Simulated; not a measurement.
C2H9AlOS

```json
{"atom": "C", "x (Å)": "-1.9330", "y (Å)": "0.5103", "z (Å)": "0.2060"}
{"atom": "Al", "x (Å)": "-0.1514", "y (Å)": "-0.2999", "z (Å)": "0.3526"}
{"atom": "C", "x (Å)": "1.4123", "y (Å)": "0.7332", "z (Å)": "0.9254"}
{"atom": "O", "x (Å)": "-0.0163", "y (Å)": "-2.0026", "z (Å)": "0.6039"}
{"atom": "S", "x (Å)": "0.4562", "y (Å)": "-0.5550", "z (Å)": "-2.1887"}
{"atom": "H", "x (Å)": "-2.3735", "y (Å)": "0.6708", "z (Å)": "1.1964"}
{"atom": "H", "x (Å)": "-1.8977", "y (Å)": "1.4905", "z (Å)": "-0.2812"}
{"atom": "H", "x (Å)": "-2.6358", "y (Å)": "-0.1104", "z (Å)": "-0.3588"}
{"atom": "H", "x (Å)": "2.3493", "y (Å)": "0.1930", "z (Å)": "0.7583"}
{"atom": "H", "x (Å)": "1.3605", "y (Å)": "0.9460", "z (Å)": "1.9990"}
{"atom": "H", "x (Å)": "1.4873", "y (Å)": "1.7010", "z (Å)": "0.4185"}
{"atom": "H", "x (Å)": "-0.7894", "y (Å)": "-2.5626", "z (Å)": "0.6409"}
{"atom": "H", "x (Å)": "1.5267", "y (Å)": "-1.2957", "z (Å)": "-1.8580"}
{"atom": "H", "x (Å)": "1.1919", "y (Å)": "0.5524", "z (Å)": "-2.3854"}
```

Geometry: PBE0-D4/def2-TZVP.

Computed with an electronic-structure code, RKS PBE0-D4/def2-TZVPP.

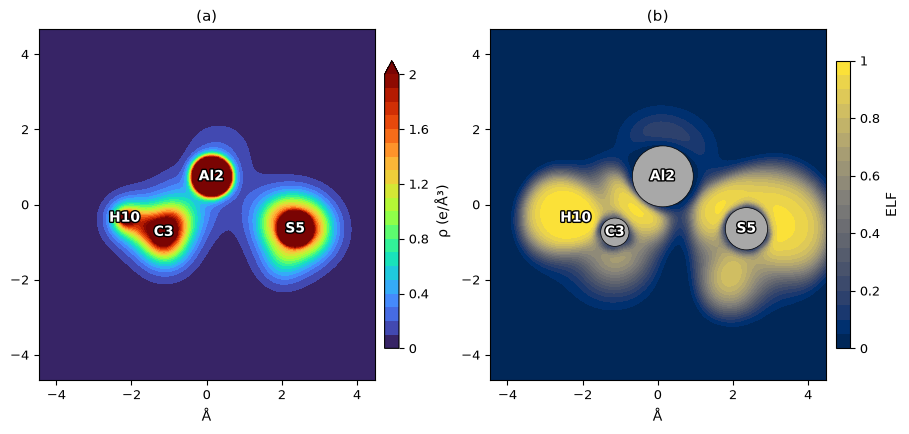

Figure 1. (a) total electron density; (b) ELF on the plane of atoms C3, Al2 and S5. Grey discs cover the atomic cores in the ELF map.

> Interpret the plot.

The plane passes through Al, C, S and H nuclei.
C–Al (1.96 Å): ρ is about 0.72 e/Å³ halfway; the ELF peaks at about 0.95 between the atoms: a shared but strongly polarised pair.
Al–S (2.63 Å): ρ at the midpoint is about 0.3 e/Å³, with its minimum of 0.18 e/Å³ about 1.0 Å from Al; the ELF peaks at about 0.95 in the valence shell of S, 0.9 Å from its nucleus, and is about 0.85 at the midpoint.
C–H (1.10 Å): ρ is about 1.9 e/Å³ halfway; the ELF climbs to about 1 towards the hydrogen, as it does in any bond to H; an ordinary covalent bond to hydrogen.
The ELF also peaks beside S5, away from the bonds: lone-pair regions.

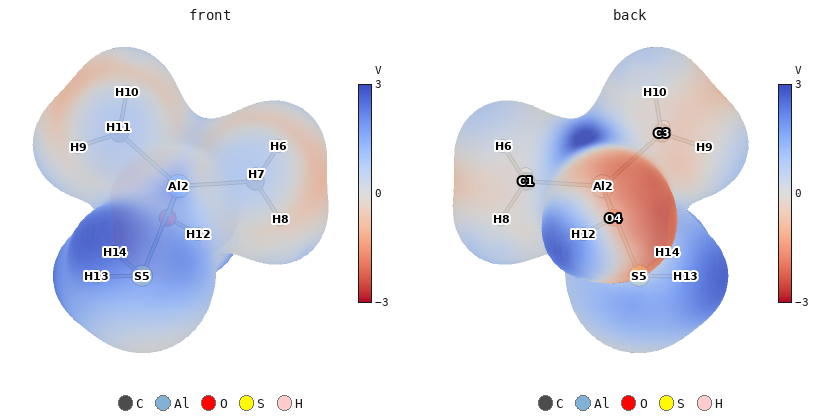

Figure 2. The electrostatic potential painted on the density surface at 0.004 e/bohr³, seen from the front and from behind; red is negative and blue positive.

> Where is the surface potential most negative and most positive?

The most negative region (about −2.2 V, or −51 kcal/mol for a unit charge) lies over O4, the most positive (about +2.7 V, or +62 kcal/mol for a unit charge) over Al2, H12 and H14. O4 is a likely acceptor of a hydrogen bond.

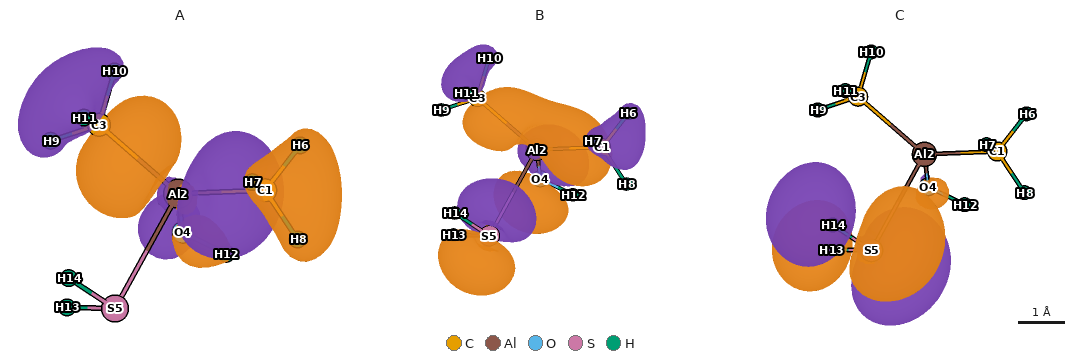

Figure 3. Three frontier orbitals at ±0.1 Å⁻³ᐟ² (orange and purple are the two phases), in no order.

> Order the three orbitals by energy and name them.

B is the HOMO−1 (−7.85 eV). It lies mainly on O4 (about 35 %), S5 (about 20 %), Al2 (about 10 %), C1 (about 10 %) and C3 (about 10 %). A is the HOMO (−7.14 eV). By Hirshfeld shares it lies mainly on C1 (about 30 %), C3 (about 30 %) and Al2 (about 20 %). C is the LUMO (−0.31 eV). By Hirshfeld shares it lies mainly on S5 (about 55 %), H14 (about 20 %) and H13 (about 15 %).

> What is the HOMO–LUMO gap?

6.83 eV between the orbital energies.

The PBE0-D4/def2-TZVPP single point behind this (14 atoms in its input) needed 3.8 s on 4 threads of Arm Neoverse V2. The command was `dft run in.yaml --threads 4 --pin off --events-out ev --progress --plain --max-ram 10444MiB`. The host was shared with other jobs. The program was a development build.
